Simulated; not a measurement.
## Molecular dynamics of HfO$_{2}$ (part 5 of 5)

The same run, continued: HfO$_{2}$ (disordered cell, 12 atoms in the cell); DFT with PBE, PAW plane waves, no spin polarisation; cutoff 420 eV, 3×3×3 k-mesh, Fermi–Dirac smearing of 0.1 eV. The structure is a generated disordered packing, not a quenched model of a glass.

Geometry of the input (Å; fractional positions):
```
5.7846  -0.8845  -1.6335
-0.1048  5.0961  -1.3749
1.1103  1.4144  4.6244
O  0.0670  0.3149  0.6250
O  0.8016  0.6798  0.5996
O  0.8064  0.3728  0.4916
O  0.3291  0.6606  0.6312
Hf 0.8146  0.4021  0.0053
Hf 0.0590  0.9329  0.9063
Hf 0.4493  0.1766  0.6012
Hf 0.3279  0.4851  0.0883
O  0.9908  0.6506  0.3680
O  0.6639  0.8524  0.8111
O  0.2163  0.8596  0.3620
O  0.5481  0.0578  0.1598
```

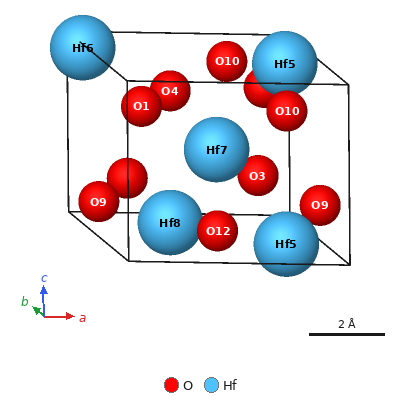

The geometry at step 60 of the log (spheres-only view of the cell of the calculation, seen slightly off an axis; atoms are numbered from 1 in the order of the input).

Trajectory as extended XYZ, continued:
```
12
Lattice="5.7846 -0.8845 -1.6335 -0.1048 5.0961 -1.3749 1.1103 1.4144 4.6244" Properties=species:S:1:pos:R:3:forces:R:3 step=59 time_fs=29.5 energy=-67420.72640 temperature=6682.4
O     1.5810    2.1875    3.1602    0.6104   6.2518  -5.8922
O     5.4804    4.0191    1.3227   -0.9747  -8.5196  -1.2021
O     4.2848    1.4513    0.4198    6.4932   4.4165  -1.7863
O     2.9456    4.1394    2.0521   -1.3757   1.2001  -6.1724
Hf    4.6925    1.2422   -1.8273  -12.7981  -7.9667  -1.2375
Hf    1.2281    5.9859    2.9497   -2.2033  -3.8809   0.6613
Hf    3.2006    1.2280    1.7752   -1.1907  -3.6747   3.1821
Hf    1.9349    2.4411   -0.8719    1.6222  -1.0041   5.7256
O     6.0103    2.1523   -1.5598    9.7586   5.0022   4.3310
O     4.9783    5.5377    1.4377   -3.0567   6.7412   0.0349
O     1.4936    4.5876   -0.5545    4.9253  -0.3277   6.9326
O     2.7220    0.5617   -0.2897   -1.8103   1.7616  -4.5771
12
Lattice="5.7846 -0.8845 -1.6335 -0.1048 5.0961 -1.3749 1.1103 1.4144 4.6244" Properties=species:S:1:pos:R:3:forces:R:3 step=60 time_fs=30.0 energy=-67421.09695 temperature=6996.6
O     1.5931    2.1904    3.1677    0.4531   6.2264  -5.8511
O     5.4844    4.0142    1.3332   -0.8083  -8.9221  -1.0341
O     4.2751    1.4520    0.4181    6.6116   4.4400  -1.9469
O     2.9460    4.1482    2.0340   -1.3594   1.0870  -5.2222
Hf    4.6905    1.2402   -1.8255  -13.3850  -8.0549  -1.5527
Hf    1.2262    5.9853    2.9522   -2.2184  -4.1071   0.8213
Hf    3.2001    1.2252    1.7743   -1.2067  -3.7529   3.4666
Hf    1.9353    2.4426   -0.8702    1.5631  -0.7483   4.7056
O     6.0128    2.1367   -1.5664   10.4831   5.3172   4.4195
O     4.9817    5.5606    1.4360   -2.9970   7.2018  -0.0738
O     1.5092    4.5924   -0.5581    4.5133  -0.4987   6.8599
O     2.7039    0.5777   -0.3053   -1.6492   1.8116  -4.5920
```

Key numbers:

| quantity | value |
| --- | --- |
| outcome | finished |
| mean temperature over the second half | 7125 K |
| trajectory | 60 steps, 30 fs |
| ensemble | nvt_langevin |
| temperature in the input | 1200.0 K |
| time step | 0.5 fs |
| electrons treated | 152 |
| potential energy (free energy of the electrons) (last step) | −67421.0969 eV |
| Fermi energy (last step) | 14.376 eV |
| largest force (length of the vector) (last step) | 15.699 eV/Å |
| hardware | 2 threads of an Arm (aarch64) CPU, shared host |
| wall time | 8.5 min (CPU time 17 min) |
| peak memory | 0.64 GiB |

Remarks:

Spin–orbit coupling is left out, which matters for Hf. So short a trajectory is not equilibrated. The logged temperature at the start can lie below the typed one, since it is counted over all degrees of freedom. The mean temperature stays far from the 1200 K of the thermostat over the second half: the run isn't equilibrated.
